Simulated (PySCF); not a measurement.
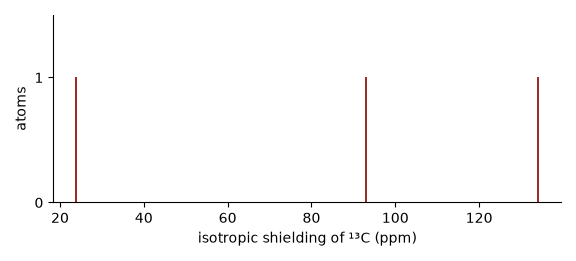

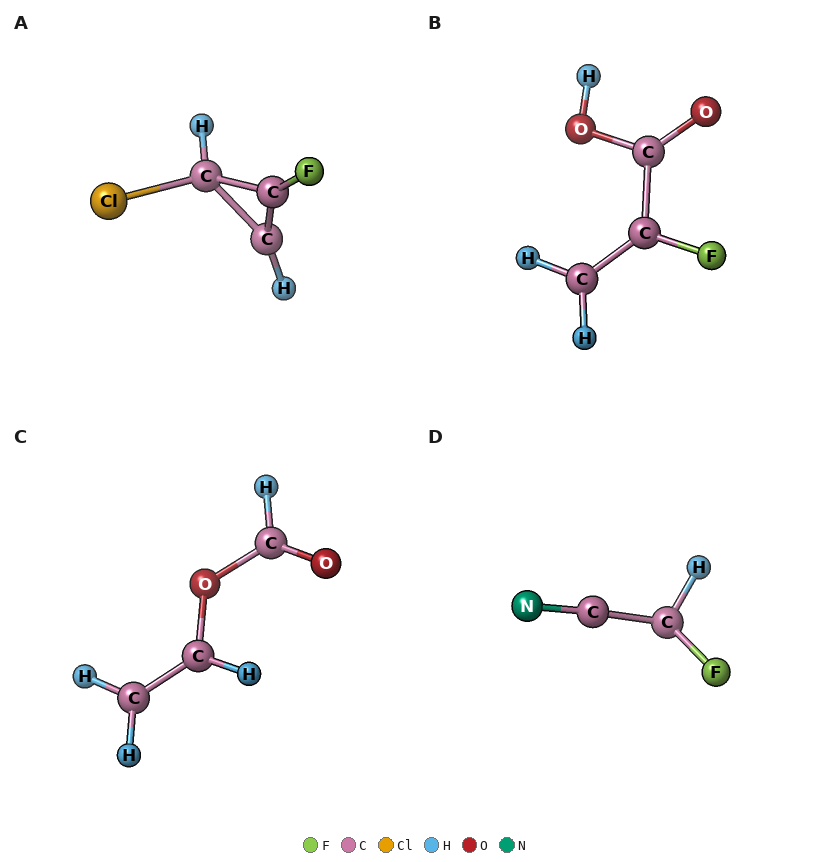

The sticks are computed shieldings of one of the molecules, for one fixed geometry (PBE0-D3(BJ)/def2-SVP) with near-equal lines merged to their mean. Low shielding means a high chemical shift. Method: GIAO ωB97X-D/pcSseg-2 NMR shielding, non-relativistic, gas phase (PySCF 2.14.0).

Which molecule gives this pattern?

A, `FC1=C[C@H]1Cl`. Its 3 C atoms give lines at 23.9, 93.0, 134.1 ppm.

Timing: 4 timed runs behind this (wB97X-D/pcSseg-2 NMR shielding; inputs of 5 to 9 atoms) needed 7.7 to 30 s of wall time each, on one thread (processor not recorded).
